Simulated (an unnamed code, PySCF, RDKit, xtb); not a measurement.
**Solving B2O3, step by step**

Only the formula B2O3 is given. Aim: find the structure of lowest free energy at 298.15 K, then its properties.

Plan: many cheap relaxations first (GFN2-xTB), then density-functional screening, relaxation at PBE0-D3(BJ)/def2-SVP, vibrations and a final energy. The numbers are computed, not measured.

3 further runs of the same task are left out: 3 set aside as unsound or not needed.

## Step 1: Candidates

All bonding patterns within simple valence rules are listed by program: one Lewis structure each, at most two rings and one unusual centre or charged pair. O–O, O–halogen and N–halogen bonds and N–N–N chains are not drawn. That gives 3 candidates.

```csv
label,SMILES,spin
c181,O=BOB=O,singlet
c572,O=[B-]1OB=[O+]1,singlet
c664,O1B2OB1O2,singlet
```

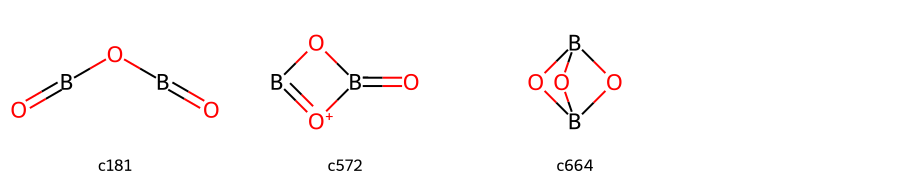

Structural formulas of the candidates.

Candidates are built by distance geometry, with a force field where one applies, in up to four conformers (letters a to d). 7 starts with atoms placed at random are added, to find patterns that the rules miss.

## Step 2: First filter: tight binding

All 10 starts are relaxed the same way. One of them, c437 (atoms placed at random), in full:

start.xyz reads:

```xyz
5
c437
B     -0.277740     0.053120    -0.128660
B      1.268800    -0.567830    -0.802020
O      0.168280     0.045060    -1.434810
O     -0.335160     1.325740    -0.826870
O      0.258470    -0.486680     1.459840
```

Command:

```
xtb start.xyz --gfn 2 --opt
```

Standard output, cut to the lines that bear on the results:

```text
* xtb version 6.7.1
[...]
          :  # basis functions                  20          :
[...]
          :  # electrons                        24          :
[...]
          :  Hamiltonian                  GFN2-xTB          :
[...]
          :  net charge                          0          :
          :  unpaired electrons                  0          :
[...]
   *** convergence criteria satisfied after 16 iterations ***
[...]
   *** GEOMETRY OPTIMIZATION CONVERGED AFTER 38 ITERATIONS ***
[...]
   *** convergence criteria satisfied after 3 iterations ***
[...]
         ::                     SUMMARY                     ::
         :::::::::::::::::::::::::::::::::::::::::::::::::::::
         :: total energy             -14.861138752919 Eh    ::
         :: gradient norm              0.000940707278 Eh/a0 ::
         :: HOMO-LUMO gap              7.959985877932 eV    ::
         ::.................................................::
         :: SCC energy               -15.016743309285 Eh    ::
         :: -> isotropic ES            0.116515706759 Eh    ::
         :: -> anisotropic ES          0.003971219508 Eh    ::
         :: -> anisotropic XC         -0.004057647327 Eh    ::
         :: -> dispersion             -0.002058976727 Eh    ::
         :: repulsion energy           0.155604556365 Eh    ::
         :: add. restraining           0.000000000000 Eh    ::
         :: total charge              -0.000000000000 e     ::
         :::::::::::::::::::::::::::::::::::::::::::::::::::::
[...]
        12        2.0000           -0.4940422             -13.4436 (HOMO)
        13                         -0.2015181              -5.4836 (LUMO)
[...]
     #   Z          covCN         q      C6AA      α(0)
     1   5          1.581     0.495    31.909    11.904
     2   5          1.581     0.494    31.909    11.904
     3   8          0.789    -0.369    21.101     6.157
     4   8          0.789    -0.369    21.099     6.157
     5   8          1.577    -0.251    18.220     5.760
[...]
     #   Z sym  total        # sym  WBO       # sym  WBO       # sym  WBO
 ---------------------------------------------------------------------------
     1   5      3.407 --     4      2.152     5      1.206
     2   5      3.407 --     3      2.152     5      1.206
     3   8      2.313 --     2      2.152     5      0.105
     4   8      2.313 --     1      2.152     5      0.105
     5   8      2.622 --     2      1.206     1      1.206     3      0.105
                             4      0.105
 ---------------------------------------------------------------------------
[...]
molecular dipole:
                 x           y           z       tot (Debye)
 q only:        0.000      -0.002       0.005
   full:        0.001      -0.003       0.008       0.023
molecular quadrupole (traceless):
[...]
          | TOTAL ENERGY              -14.861138752919 Eh   |
          | GRADIENT NORM               0.000940707278 Eh/α |
          | HOMO-LUMO GAP               7.959985877932 eV   |
           -------------------------------------------------
[...]
```

## Step 3: What the search left

10 of the 10 relaxations converged; 6 ended on a minimum already found. 4 distinct structures remain:

| label | start | SMILES after | spin | energy (kcal/mol) | note |
| --- | --- | --- | --- | --- | --- |
| c181a | drawn and random | O=BOB=O | singlet | 0.0 |  |
| c985 | random | B#[O+].O=B[O-] | singlet | 141.5 | fell apart |
| c302 | random | [B][O][B]1[O][O]1 ‡ | singlet | 150.5 |  |
| c043 | random | O1[B@-]23[O+]4[O+]2[B@@-]143 | singlet | 189.3 |  |

‡ marks the bonded skeleton alone, with all bonds drawn single: no Lewis structure was assigned that passes a check against the bond lengths.

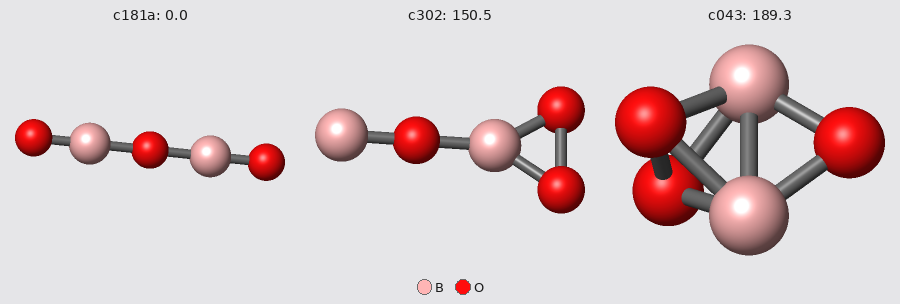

The 3 lowest minima that did not fall apart, with their GFN2-xTB energies in kcal/mol.

## Step 4: Second filter: single points

A choice of the minima (the low ones first, few conformers of a pattern, up to a cap) and the lowest that fell apart get a single point at r2SCAN-D4/def2-SVP on the tight-binding geometry, and one at HF/STO-3G for comparison. The lowest singlets are also tried as triplets at the same geometry (label ending in t). The first, c181a:

input.yaml reads:

```yaml
crystal:
  periodic: [false, false, false]
  atoms:
    - symbol: B
      position_ang: [-0.615343, 1.454364, -0.035382]
    - symbol: B
      position_ang: [-2.886314, 0.519149, 0.730337]
    - symbol: O
      position_ang: [0.439848, 1.889600, -0.388650]
    - symbol: O
      position_ang: [-1.750956, 0.986421, 0.347441]
    - symbol: O
      position_ang: [-3.941388, 0.083924, 1.084120]
basis:
  gaussian:
    orbitals: def2-SVP
hamiltonian:
  xc: {name: r2SCAN}
  dispersion: d4
scf:
  lower_state_search: off
```

Command:

```
dft run input.yaml --threads 1 --pin off --max-ram 2610MiB --events-out events.jsonl --progress --plain --runs-dir runs
```

Standard output, cut to the lines that bear on the results:

```text
Warning: RAYON_NUM_THREADS=1 ignored (pool sized by the plan → 1); use --threads N
Functional definition: r2SCAN
  name "r2SCAN"
[...]
737 factors; their error is unknown
[...]
mean field -7488.15399380 eV, -275.1845836190 hartree, gradient 4.6e-6 eV, S^2 0.000000; 0 other end points of the search recorded, 0 dependent functions left out
reference -7488.15400267 eV, -275.1845839451 hartree; 17, 17 occupied and 53, 53 virtual orbitals, 737 factors
Total energy: -7488.17456854 eV, -275.1853397267 hartree
Checks for a lower state left out: stability, starts, cluster_reference, orbital_swaps, neighbouring_geometries, increment
```

Wall time 1.5 s (1 thread of Arm Neoverse V1, shared host).

Relative energies in kcal/mol, each column from its lowest structure that stays in one piece:

| label | SMILES | spin | GFN2-xTB | HF/STO-3G | r2SCAN-D4/def2-SVP |
| --- | --- | --- | --- | --- | --- |
| c181a | O=BOB=O | singlet | 0.0 | 0.0 | 0.0 |
| c302 | [B][O][B]1[O][O]1 ‡ | singlet | 150.5 | 120.3 | 145.7 |
| c985 | B#[O+].O=B[O-] | singlet | 141.5 | 222.9 | 170.4 |
| c181at | O=BOB=O | triplet | – | – | 172.2 |
| c302t | [B][O][B]1[O][O]1 ‡ | triplet | – | – | 204.6 |
| c043 | O1[B@-]23[O+]4[O+]2[B@@-]143 | singlet | 189.3 | 215.2 | 207.4 |
| c043t | O1[B@-]23[O+]4[O+]2[B@@-]143 | triplet | – | – | 213.4 |

‡ marks the bonded skeleton alone, with all bonds drawn single: no Lewis structure was assigned that passes a check against the bond lengths.

## Step 5: Relaxing the best candidates

3 candidates are relaxed at PBE0-D3(BJ)/def2-SVP (chosen among the lowest in one piece, with other spins of them). The first, c181a:

Edit input.yaml of step 4 so:

```diff
@@ -17,5 +17,7 @@
 hamiltonian:
-  xc: {name: r2SCAN}
-  dispersion: d4
+  xc: pbe0
+  dispersion: d3bj
 scf:
-  lower_state_search: off
+  lower_state_search: "off"
+relax:
+  f_tol: 0.003
```

Command:

```
dft run input.yaml --threads 1 --pin off --max-ram 2610MiB --events-out events.jsonl --progress --plain --runs-dir runs
```

Standard output, cut to the lines that bear on the results:

```text
Warning: RAYON_NUM_THREADS=1 ignored (pool sized by the plan → 1); use --threads N
[...]
Functional definition: PBE0
  name "PBE0"
[...]
746 factors; integrals over basis functions are off by at most 1.6e-4 eV
[...]
mean field -7483.65908326 eV, -275.0193987033 hartree, gradient 1.1e-6 eV, S^2 0.000000; 0 other end points of the search recorded, 0 dependent functions left out
[...]
reference -7483.65910503 eV, -275.0193995036 hartree; 17, 17 occupied and 53, 53 virtual orbitals, 746 factors
relax step   1: F+E_penalty+E_count = -7483.72579383 eV  Δ(F+E_penalty+E_count) = +0.000e0 eV  max|allowed force component| = 9.584e-1 eV/Å  Δτ_max = 0.0000 Å  (14 SCF iters, accepted)
[...]
relax step   4: F+E_penalty+E_count = -7483.77205704 eV  Δ(F+E_penalty+E_count) = -1.125e-4 eV  max|allowed force component| = 3.683e-3 eV/Å  Δτ_max = 0.0010 Å  (13 SCF iters, accepted)
[...]
relax step   5: F+E_penalty+E_count = -7483.77205891 eV  Δ(F+E_penalty+E_count) = -1.871e-6 eV  max|allowed force component| = 6.206e-5 eV/Å  Δτ_max = 0.0004 Å  (13 SCF iters, accepted)
Total energy: -7483.77208068 eV, -275.0235512822 hartree
Atom 0 at    -0.594129     1.463306    -0.041530 Å, force     0.000015     0.000025     0.000039 eV/Å
Atom 1 at    -2.907528     0.510034     0.736637 Å, force     0.000010    -0.000062    -0.000010 eV/Å
Atom 2 at     0.470302     1.902095    -0.399451 Å, force    -0.000015    -0.000018    -0.000021 eV/Å
Atom 3 at    -1.750798     0.986469     0.347398 Å, force    -0.000015     0.000021    -0.000007 eV/Å
Atom 4 at    -3.972001     0.071554     1.094812 Å, force     0.000005     0.000034    -0.000001 eV/Å
Dipole moment:     0.000012    -0.000097    -0.000083 e Å
Checks for a lower state left out: stability, starts, cluster_reference, orbital_swaps, neighbouring_geometries, increment
```

Run time: 6.6 s. Hardware: 1 thread of Arm Neoverse V1, shared host.

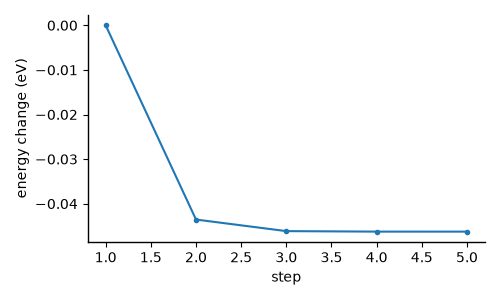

Energy along the run, all evaluated steps.

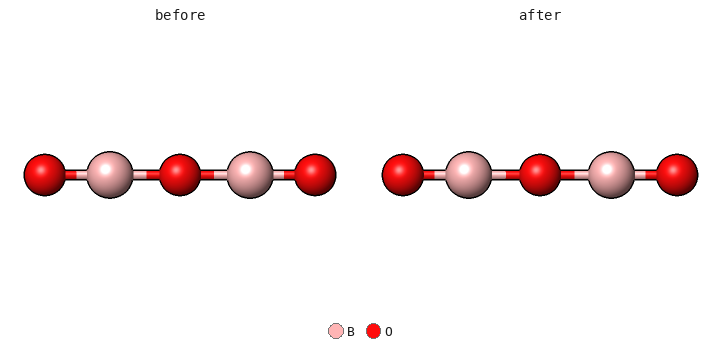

Before and after, at one scale.

After the run. Bond lengths: B1–O3 1.206 Å, B1–O4 1.310 Å, B2–O4 1.310 Å, B2–O5 1.206 Å. Angles: O3–B1–O4 180.0°, B1–O4–B2 180.0°, O4–B2–O5 180.0°.

## Step 6: Ranking at PBE0-D3(BJ)/def2-SVP

```
 label     spin  r2SCAN-D4/def2-SVP (kcal/mol)  PBE0-D3(BJ)/def2-SVP, relaxed (kcal/mol)   time                               note
 c181a  singlet                            0.0                                       0.0  6.6 s                                   
c181at  triplet                          172.2                                      96.1  3 min                                   
  c302  singlet                          145.7                                     138.8  8.4 s  rearranged to [B][O][B]([O])[O] ‡
```

‡ marks the bonded skeleton alone, with all bonds drawn single: no Lewis structure was assigned that passes a check against the bond lengths.

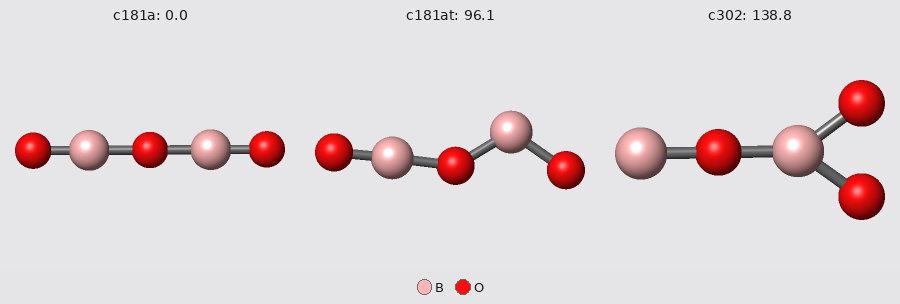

The relaxed structures, with energies at PBE0-D3(BJ)/def2-SVP in kcal/mol.

## Step 7: Are they minima? Harmonic frequencies

The lowest few in one piece go on as finalists. Harmonic vibrations at PBE0-D3(BJ)/def2-SVP test each finalist and give the zero-point energy and the thermal terms. The first, c181a:

input.yaml reads:

```yaml
crystal:
  periodic: [false, false, false]
  atoms:
    - symbol: B
      position_ang: [0.000000, 0.000000, -1.310161]
    - symbol: B
      position_ang: [0.000000, 0.000000, 1.310161]
    - symbol: O
      position_ang: [0.000000, 0.000000, -2.515838]
    - symbol: O
      position_ang: [0.000000, 0.000000, 0.000000]
    - symbol: O
      position_ang: [0.000000, 0.000000, 2.515838]
basis:
  gaussian:
    orbitals: def2-SVP
hamiltonian:
  xc: {name: PBE0}
  dispersion: d3bj
scf:
  lower_state_search: "off"
phonons: {}
```

Command:

```
dft run input.yaml --threads 1 --pin off --max-ram 2610MiB --events-out events.jsonl --progress --plain --runs-dir runs
```

Standard output, cut to the lines that bear on the results:

```text
Warning: RAYON_NUM_THREADS=1 ignored (pool sized by the plan → 1); use --threads N
[... 2 set-up lines as earlier in the session ...]
[...]
746 factors; integrals over basis functions are off by at most 3.7e-4 eV
[...]
mean field -7483.70598133 eV, -275.0211221759 hartree, gradient 1.0e-6 eV, S^2 0.000000; 0 other end points of the search recorded, 0 dependent functions left out
[...]
reference -7483.70600310 eV, -275.0211229760 hartree; 17, 17 occupied and 53, 53 virtual orbitals, 746 factors
[...]
746 factors; integrals over basis functions are off by at most 3.7e-4 eV
mean field -7483.70595917 eV, -275.0211213613 hartree, gradient 1.7e-6 eV, S^2 0.000000; 0 other end points of the search recorded, 0 dependent functions left out
[...]
reference -7483.70598094 eV, -275.0211221614 hartree; 17, 17 occupied and 53, 53 virtual orbitals, 746 factors
[...]
746 factors; integrals over basis functions are off by at most 3.7e-4 eV
[...]
reference -7483.70566752 eV, -275.0211106436 hartree; 17, 17 occupied and 53, 53 virtual orbitals, 746 factors
Total energy: -7483.77208068 eV, -275.0235512820 hartree
Atom 0 at     0.000000     0.000000    -1.310161 Å, force     0.000000    -0.000000    -0.000013 eV/Å
Atom 1 at     0.000000     0.000000     1.310161 Å, force    -0.000000    -0.000000     0.000013 eV/Å
Atom 2 at     0.000000     0.000000    -2.515838 Å, force     0.000000     0.000000     0.000019 eV/Å
Atom 3 at     0.000000     0.000000     0.000000 Å, force    -0.000000     0.000000     0.000000 eV/Å
Atom 4 at     0.000000     0.000000     2.515838 Å, force     0.000000     0.000000    -0.000019 eV/Å
Dipole moment:     0.000000    -0.000000    -0.000000 e Å
Vibrations: 20.82 20.82 475.40 475.40 494.65 494.65 688.69 1355.33 2191.74 2227.37 cm⁻¹, zero-point energy 0.523514 eV
Checks for a lower state left out: stability, starts, cluster_reference, orbital_swaps, neighbouring_geometries, increment
```

Run time: 22 s. Hardware: 1 thread of Arm Neoverse V1, shared host.

## Step 8: Thermal terms of the finalists

At 298.15 K and 1 atm, ideal gas, rigid rotor and harmonic oscillator:

```csv
label,SMILES,spin,point group,lowest mode (cm⁻¹),zero-point (kcal/mol),G − E (kcal/mol)
c181a,O=BOB=O,singlet,D∞h,21,12.1,-5.3
c181at,O=BOB=O,triplet,Cs,36,10.4,-8.5
c302,[B][O][B]([O])[O] ‡,singlet,C2v,76,10.1,-7.4
```

‡ marks the bonded skeleton alone, with all bonds drawn single: no Lewis structure was assigned that passes a check against the bond lengths.

## Step 9: Last filter: a higher level

Single points at CCSD(T)/def2-TZVPP on the refined geometries decide the order.

c181a, CCSD(T)/def2-TZVPP:

Edit input.yaml of step 7 so:

```diff
@@ -15,8 +15,5 @@
   gaussian:
-    orbitals: def2-SVP
-hamiltonian:
-  xc: {name: PBE0}
-  dispersion: d3bj
-scf:
-  lower_state_search: "off"
-phonons: {}
+    orbitals: def2-TZVPP
+correlation:
+  method: ccsd_t
+  frozen_orbitals: {O: 1, B: 1}
```

Command:

```
dft run input.yaml --threads 1 --pin off --max-ram 2610MiB --events-out events.jsonl --progress --plain --runs-dir runs
```

Standard output, cut to the lines that bear on the results:

```text
Warning: RAYON_NUM_THREADS=1 ignored (pool sized by the plan → 1); use --threads N
Functional definition: HF
  name "HF"
[...]
1028 factors; integrals over basis functions are off by at most 1.2e-3 eV
[...]
mean field -7462.66461956 eV, -274.2478663932 hartree, gradient 2.6e-6 eV, S^2 0.000000; 0 other end points of the search recorded, 0 dependent functions left out
5 core orbitals not correlated: weight in the atoms' cores, before any rotation towards them, 1.000 or more for the frozen orbitals, at most 0.000 for the correlated occupied ones
reference -7462.66461956 eV, -274.2478663932 hartree; 12, 12 occupied and 138, 138 virtual orbitals, 1028 factors
second order -23.24491451 eV of doubles, -0.00000000 eV of singles
cycle   1  -22.36204143 eV  change    8.8e-1 eV  update   1.3e-1
[...]
cycle   9  -23.10977970 eV  change   -5.7e-6 eV  update   1.3e-5
perturbative correction -0.99513763 eV, -0.0365706335 hartree
Total energy: -7486.76953689 eV, -275.1337057662 hartree
```

It took 15 s on 1 thread of Arm Neoverse V1, shared host; peak memory 0.73 GiB.

## Step 10: c181at at CCSD(T)/def2-TZVPP

input.yaml reads:

```yaml
crystal:
  periodic: [false, false, false]
  atoms:
    - symbol: B
      position_ang: [-0.674455, 1.409960, -0.082731]
    - symbol: B
      position_ang: [-2.750049, 0.719968, 1.183409]
    - symbol: O
      position_ang: [0.403566, 1.879431, -0.356306]
    - symbol: O
      position_ang: [-1.854608, 0.885054, 0.179171]
    - symbol: O
      position_ang: [-3.878606, 0.039046, 0.814324]
basis:
  gaussian:
    orbitals: def2-TZVPP
magnetization:
  spin_polarized: true
  initial_magnetization: 2
correlation:
  method: ccsd_t
  frozen_orbitals: {O: 1, B: 1}
scf:
  omitted_lower_state_checks: [cluster_reference]
```

Command:

```
dft run input.yaml --threads 1 --pin off --max-ram 2610MiB --events-out events.jsonl --progress --plain --runs-dir runs
```

Standard output:

```text
Warning: RAYON_NUM_THREADS=1 ignored (pool sized by the plan → 1); use --threads N
[... 2 set-up lines as earlier in the session ...]
  exchange = exact_x
  correlation = 0
these checks for a lower state are left out or cut short: cluster_reference
1021 factors; integrals over basis functions are off by at most 8.5e-4 eV
mean field evaluation 1: about -7453.9579 eV, gradient 3.5e1 eV
mean field evaluation 2: about -7453.9619 eV, gradient 3.5e1 eV
mean field evaluation 4: about -7459.6409 eV, gradient 4.5e0 eV
mean field evaluation 8: about -7459.9038 eV, gradient 3.1e-1 eV
mean field evaluation 16: about -7459.9088 eV, gradient 1.5e-6 eV
mean field evaluation 32: about -7453.9571 eV, gradient 3.5e1 eV
mean field -7459.90878347 eV, -274.1465912848 hartree, gradient 1.5e-6 eV, S^2 2.007737; 3 other end points of the search recorded, 0 dependent functions left out
5 core orbitals not correlated: weight in the atoms' cores, before any rotation towards them, 1.000 or more for the frozen orbitals, at most 0.000 for the correlated occupied ones
reference -7459.90878347 eV, -274.1465912848 hartree; 13, 11 occupied and 137, 139 virtual orbitals, 1021 factors
second order -21.35055068 eV of doubles, -0.00000000 eV of singles
cycle   1  -21.04851744 eV  change    3.0e-1 eV  update   1.2e-1
cycle   2  -21.57488020 eV  change   -5.3e-1 eV  update   3.8e-2
cycle   3  -21.73218337 eV  change   -1.6e-1 eV  update   2.3e-2
cycle   4  -21.72413440 eV  change    8.0e-3 eV  update   7.8e-3
cycle   5  -21.71875011 eV  change    5.4e-3 eV  update   4.6e-3
cycle   6  -21.72241443 eV  change   -3.7e-3 eV  update   2.3e-3
cycle   7  -21.72403384 eV  change   -1.6e-3 eV  update   1.5e-3
cycle   8  -21.72395446 eV  change    7.9e-5 eV  update   7.5e-4
cycle   9  -21.72423876 eV  change   -2.8e-4 eV  update   5.3e-4
cycle  10  -21.72403598 eV  change    2.0e-4 eV  update   3.3e-4
cycle  11  -21.72393167 eV  change    1.0e-4 eV  update   2.2e-4
cycle  12  -21.72411702 eV  change   -1.9e-4 eV  update   1.4e-4
```

Run time: 11 min. Hardware: 1 thread of Arm Neoverse V1, shared host.

Not all finalists finished at this level, so the ranking falls back on PBE0-D3(BJ)/def2-SVP.

For c302 the log finds that unrestricted Hartree-Fock orbitals lie lower, a sign to watch the closed-shell reference there.

## Step 11: The ranking

Energies in kcal/mol from c181a; G adds the thermal terms to the PBE0-D3(BJ)/def2-SVP energy.

```csv
label,SMILES,spin,PBE0-D3(BJ)/def2-SVP,G,share at equilibrium,T1
c181a,O=BOB=O,singlet,0.0,0.0,100.0 %,0.018
c181at,O=BOB=O,triplet,96.1,93.0,< 0.1 %,–
c302,[B][O][B]([O])[O] ‡,singlet,138.8,136.7,< 0.1 %,0.018
```

‡ marks the bonded skeleton alone, with all bonds drawn single: no Lewis structure was assigned that passes a check against the bond lengths.

Lowest found: c181a, `O=BOB=O`, a singlet of point group D∞h. Bond lengths: B1–O3 1.206 Å, B1–O4 1.310 Å, B2–O4 1.310 Å, B2–O5 1.206 Å. Angles: O3–B1–O4 180.0°, B1–O4–B2 180.0°, O4–B2–O5 180.0°.

```xyz
5

B     0.0000    0.0000   -1.3102
B     0.0000    0.0000    1.3102
O     0.0000    0.0000   -2.5158
O     0.0000    0.0000    0.0000
O     0.0000    0.0000    2.5158
```

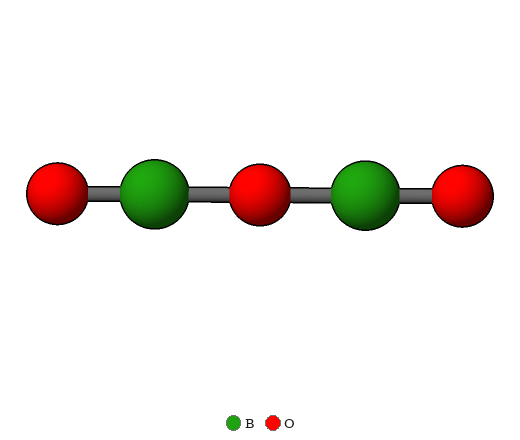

The lowest structure found, seen from a chosen angle (boron green, oxygen red).

(Continued in part 2 of 2.)
